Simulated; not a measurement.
# C3H11BOSi: what the fields show

```xyz
17

C     1.1625    0.9103    0.9088
C     0.2700   -0.5678   -1.6970
C     2.1792   -2.3553    1.5997
B     0.1807    2.0415    0.5628
O     1.7169   -1.8953    0.3538
Si    0.5437   -0.7234    0.1418
H    -0.7974    2.2465    1.2442
H     0.3239    2.7022   -0.4399
H     1.2264    0.6900    1.9885
H     2.1717    1.0350    0.4809
H    -0.7012   -1.1448    0.8545
H     1.1759   -0.1829   -2.1918
H     0.0219   -1.5438   -2.1423
H    -0.5562    0.1308   -1.9084
H     2.8568   -3.2079    1.4352
H     2.7421   -1.5747    2.1462
H     1.3518   -2.6969    2.2511
```

Geometry: B3LYP-D3(BJ)/def2-SVP.

Theory: isolated molecule in a Gaussian basis; Kohn-Sham density functional theory, functional PBE0.

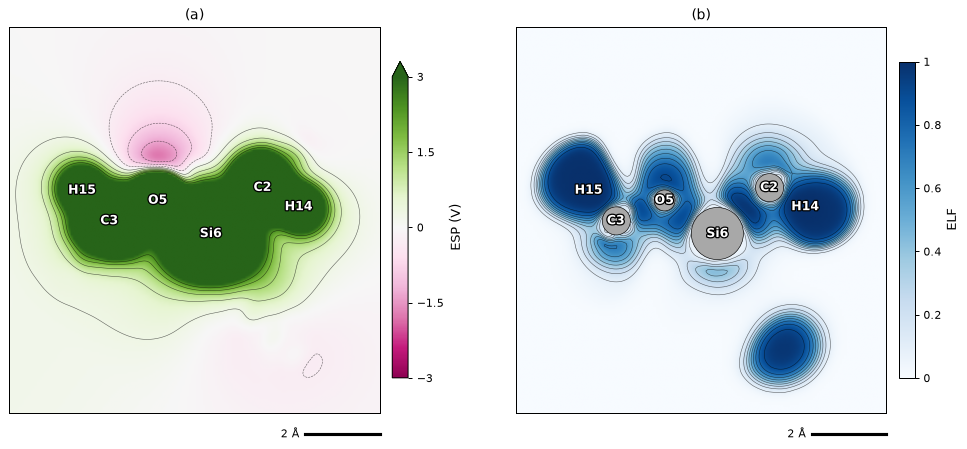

Figure 1. (a) molecular electrostatic potential; (b) electron localisation function on the plane of atoms C2, Si6 and O5. Grey discs cover the atomic cores in the ELF map.

### Interpret the plot.

The section cuts through C, O, Si and H sites. C–O (1.41 Å): the ELF peaks at about 0.90 between the atoms (a polar covalent bond). Si–O (1.67 Å): the ELF peaks at about 0.90 between the atoms, as expected for a shared but strongly polarised pair. C–Si (1.87 Å): the ELF peaks at about 1 between the atoms: a covalent bond. C–H (1.10 Å): the ELF climbs to about 1 towards the hydrogen, as it does in any bond to H: an ordinary covalent bond to hydrogen. The ELF also peaks beside O5, away from the bonds: lone-pair regions. In this plane, outside the dense part of the molecule, the potential is most negative (−1.8 V) near O5.

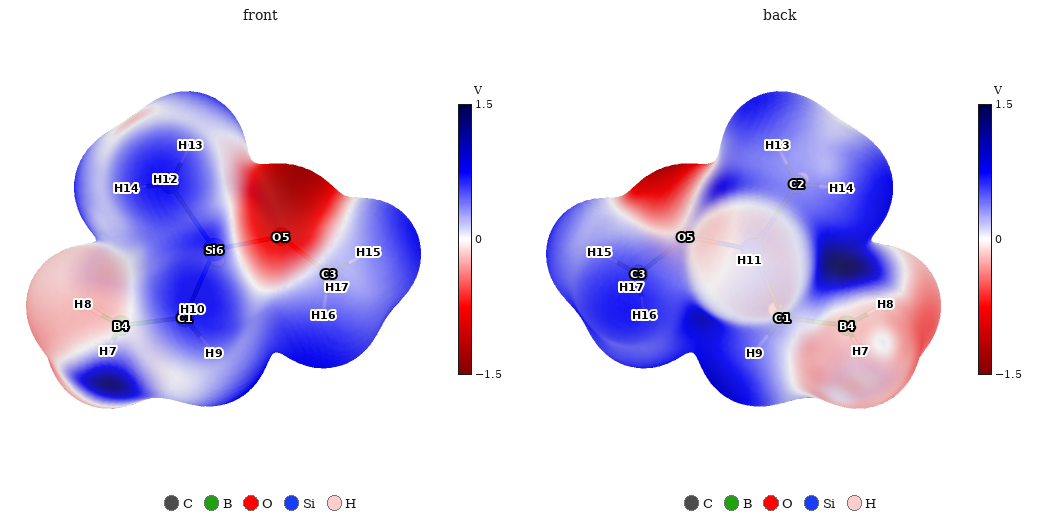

Figure 2. The electrostatic potential painted on the density surface at 0.002 e/bohr³, seen from the front and from behind; the colour scale runs from red (negative) to blue (positive).

### Which sites attract a positive test charge, and which a negative one?

A positive charge is drawn to the negative regions and a negative charge to the positive ones. The most negative region (about −1.3 V) lies over O5, the most positive (about +1.4 V) over B4 and Si6. O5 is a likely acceptor of a hydrogen bond.

### What dipole moment does the calculation give?

Its dipole moment is 0.98 D.

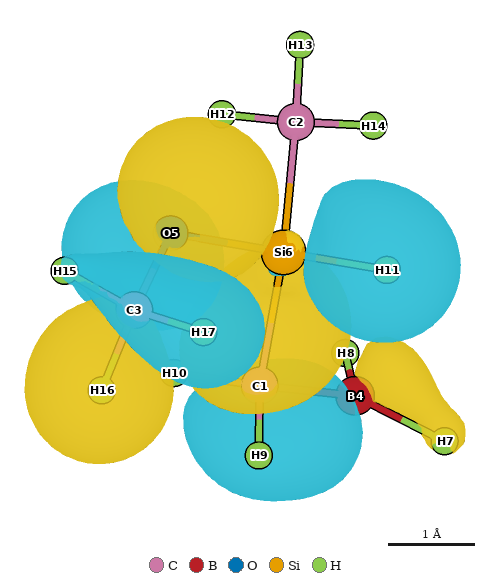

Figure 3. One frontier orbital at ±0.08 Å⁻³ᐟ² (yellow and cyan are the two phases), seen at an oblique angle.

### Which orbital is it: HOMO or LUMO?

The HOMO, at −7.96 eV. By Hirshfeld shares it lies mainly on O5 (about 45 %), C1 (about 15 %), Si6 (about 10 %), C3 (about 10 %) and H11 (about 5 %).

The run behind this (17 atoms in its input) took 31 s (wall time) on 2 threads of Intel Xeon at 2.5 GHz (Skylake/Cascade Lake). Launch command: `dft run input.yaml --threads 2 --pin off --max-ram 5220MiB --events-out events.jsonl --progress --plain --runs-dir runs`. The host was shared, and the program was a development build.
